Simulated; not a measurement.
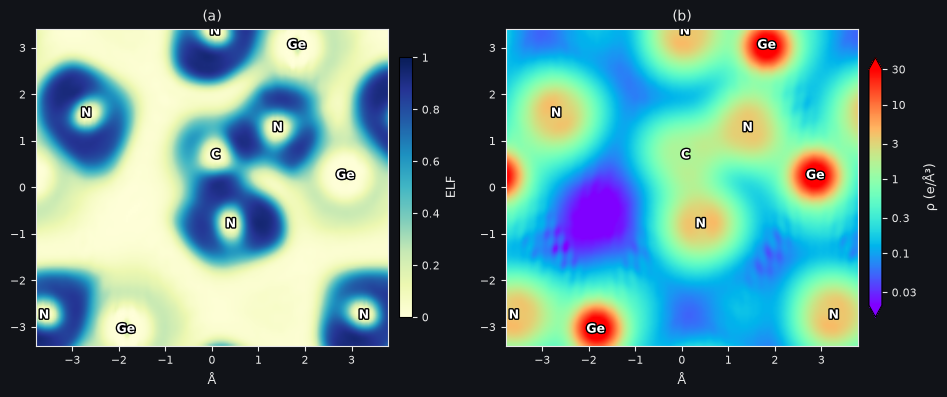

Figure 1: GeC2N4. (a) electron localisation function; (b) valence pseudo-density on the (010) plane of the conventional cell.

Space group Pm; a cell that goes back to a database of computed crystals (as listed there, or changed since), not necessarily the ambient phase; started from the beta-nitride host prototype, which need not be the ambient phase.

These are results of DFT, r2SCAN, plane waves, PAW, not measurements.

The density is the valence pseudo-density of a PAW calculation; it isn't the true density close to the nuclei.

**Interpret the plot.**

The section cuts through Ge, C and N sites.
C–N (1.46 Å): ρ at the midpoint is about 1.9 e/Å³; the ELF peaks at about 0.90 between the atoms, as expected for localised, covalent bonding.
C–N (1.52 Å): ρ is about 1.7 e/Å³ halfway; the ELF peaks at about 0.90 between the atoms; a covalent bond.
Ge–N (1.79 Å): the density is about 1.1 e/Å³ at the midpoint; the ELF peaks at about 0.85 in the valence shell of N, 0.6 Å from its nucleus, and is about 0.65 at the midpoint.
Between the atoms the lowest density in this plane is 0.01 e/Å³.
The ELF also peaks beside N, away from the bonds: lone-pair regions.

Cost: the r2SCAN single point behind this (14 atoms in its input) took 11 s (wall time) on one NVIDIA H100 GPU, with 2 threads of AMD EPYC 7R13 (Zen 3). The machine was shared with other jobs. The program was a development build.
